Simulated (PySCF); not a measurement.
# C4H4F4O2 (SMILES C=CO[C@H](F)OC(F)(F)F): what the fields show

Input

```
{"job": {"kind": "uv", "xc": "B3LYP", "basis": "def2-SVPD", "nstates": 8, "ntriplets": 3}, "charge": 0, "multiplicity": 1}
C      2.844323     0.436919     0.474704
C      1.652731    -0.114305     0.369834
O      0.970389    -0.131376    -0.835958
C     -0.322385    -0.494842    -0.786786
F     -0.705458    -0.834301    -2.031364
O     -1.108301     0.612655    -0.365398
C     -2.322021     0.357903     0.113222
F     -2.893350     1.489572     0.482828
F     -2.284535    -0.442386     1.197080
F     -3.137451    -0.249160    -0.748617
H      3.314095     0.910936    -0.366792
H      3.372018     0.419089     1.408711
H      1.141426    -0.597022     1.193944
H     -0.522160    -1.364155    -0.127573
```

Command:

```sh
OMP_NUM_THREADS=1 python probes_run.py task.json out
```

Geometry: GFN2-xTB.

Theory: PySCF, B3LYP/def2-SVPD, SCF density, gas phase.

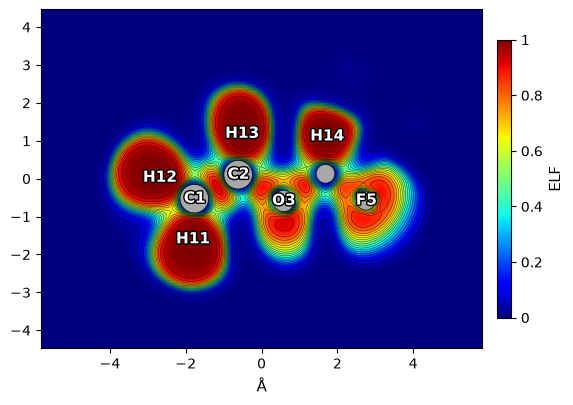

Figure 1. Electron localisation function on the plane of atoms O3, C2 and H13. Grey discs cover the atomic cores.

Q: What does the map show?

A:
- The plane passes through C, O, F and H nuclei.
- C–C (1.32 Å): the ELF peaks at about 0.95 between the atoms (a multiple bond).
- C–H (1.07 Å): the ELF climbs to about 1 towards the hydrogen, as it does in any bond to H: an ordinary covalent bond to hydrogen.
- C–O (1.39 Å): the ELF peaks at about 0.90 between the atoms: a polar covalent bond.
- The ELF also peaks beside O3 and F5, away from the bonds: lone-pair regions.

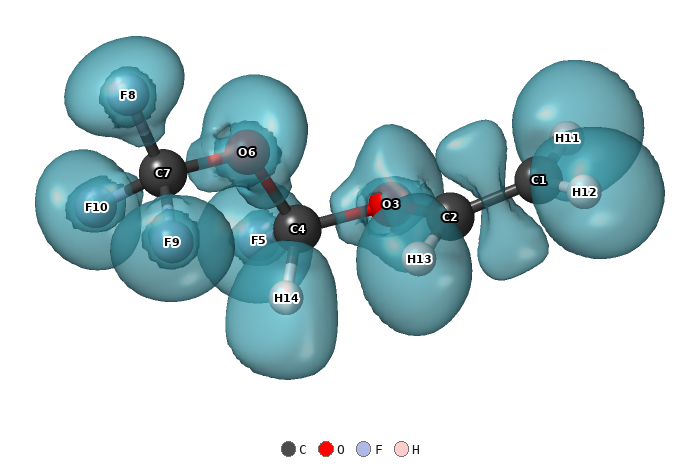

Figure 2. Isosurface of the ELF at 0.75 (cyan), seen from one side. Only the valence region is drawn (cores and ρ < 0.01 e/Å³ removed).

Q: Identify the bonds, lone pairs and shells in this picture.

A: The surface consists of one region between bonded C–C atoms (shared pairs), four regions around hydrogen nuclei, four regions on F in which the atom's valence shell and bonds are merged and two regions on O in which the atom's valence shell and bonds are merged. Along the contacts the grid gives the following. C–F (1.32 Å): the ELF peaks at about 0.85 between the atoms (a shared but strongly polarised pair).

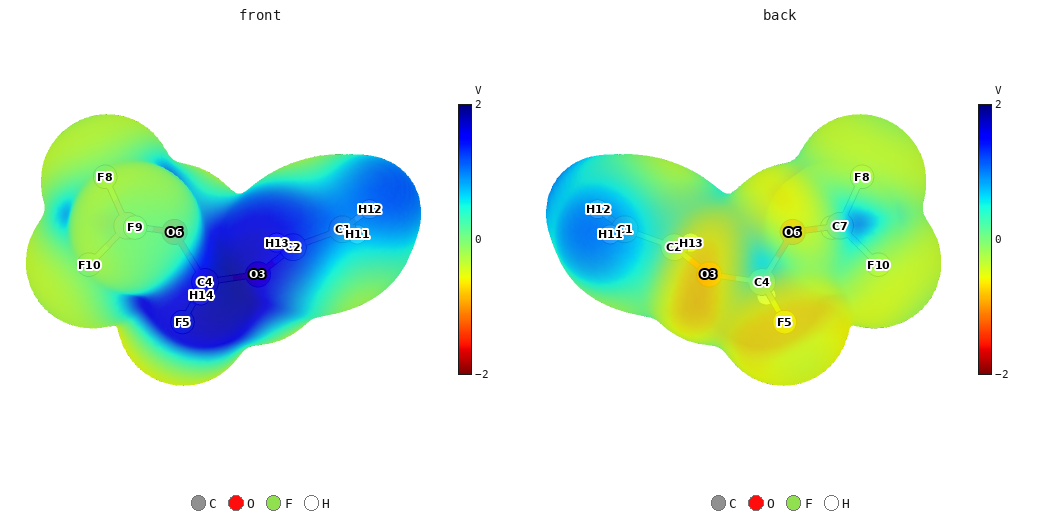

Figure 3. The electrostatic potential painted on the density surface at 0.002 e/bohr³, seen from the front and from behind; the colour scale runs from red (negative) to blue (positive).

Q: Describe the electrostatic potential map.

A: The most negative region (about −0.7 V) lies over O3, the most positive (about +1.8 V) over H13 and H14.

Q: What dipole moment does the calculation give?

A: Its dipole moment is 2.72 D.

Time and hardware: the TDDFT B3LYP/def2-SVPD run behind this (14 atoms in its input) took 1.9 min of wall time on one thread of Arm Neoverse N1, with a peak memory of 0.98 GiB. The host was shared with other jobs, which can slow a run.
